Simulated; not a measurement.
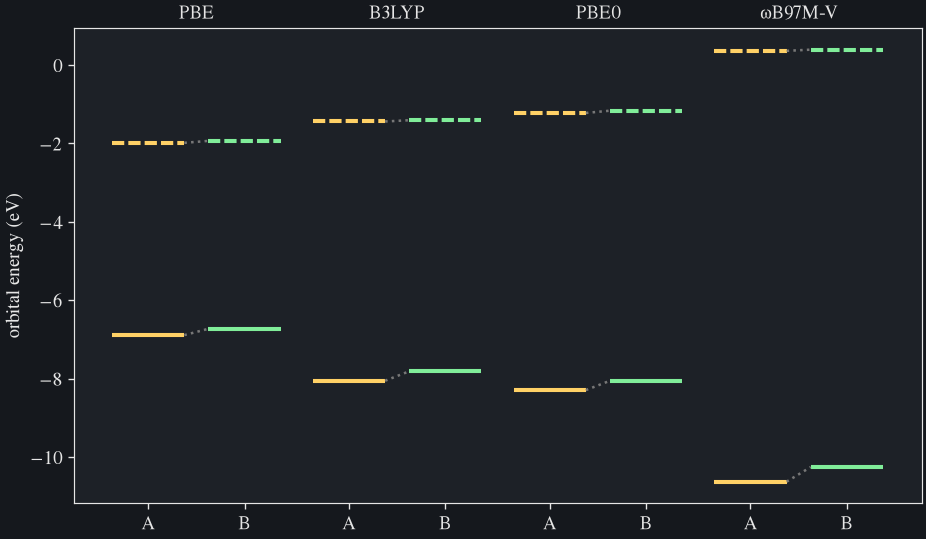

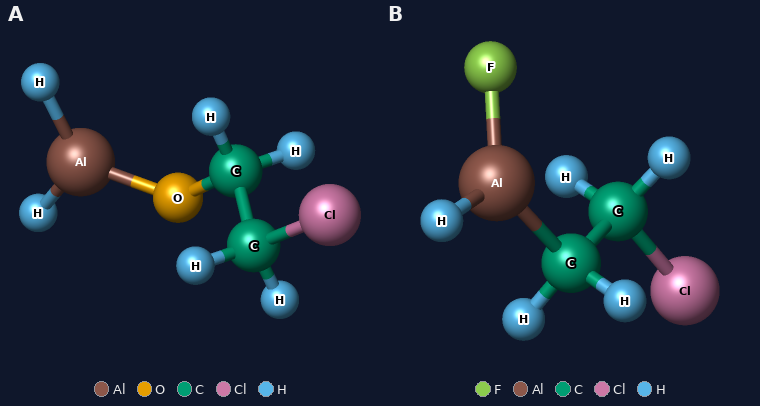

One change: A, C₂H₆AlClO (SMILES [AlH2][O]CCCl), becomes B, C₂H₅AlClF (SMILES [F][AlH][CH2]CCl). AlH₂O (bound through O) on C is replaced by AlHF (bound through Al). HOMO (solid) and LUMO (dashed) computed in def2-TZVPP at PBE0-D4/def2-TZVP geometries, both minima by their frequencies, gas phase. Empty levels above zero depend strongly on the basis.

> What does the change do to HOMO and LUMO?

PBE: the HOMO rises by 0.16 eV, the LUMO rises by 0.05 eV, and the separation goes from 4.91 to 4.79 eV. B3LYP: the HOMO rises by 0.24 eV, the LUMO rises by 0.03 eV, and the separation goes from 6.61 to 6.41 eV. PBE0: the HOMO rises by 0.24 eV, the LUMO rises by 0.06 eV, and the separation goes from 7.07 to 6.89 eV. ωB97M-V: the HOMO rises by 0.37 eV, the LUMO rises by 0.03 eV, and the separation goes from 10.99 to 10.65 eV.

> Do the functionals agree on the effect?

They agree on the direction for both levels; the HOMO shift lies between 0.16 and 0.37 eV and the LUMO shift between 0.03 and 0.06 eV, while the separations themselves differ by up to 6.1 eV between functionals.

Known limits of this run: one conformer of each flexible molecule.
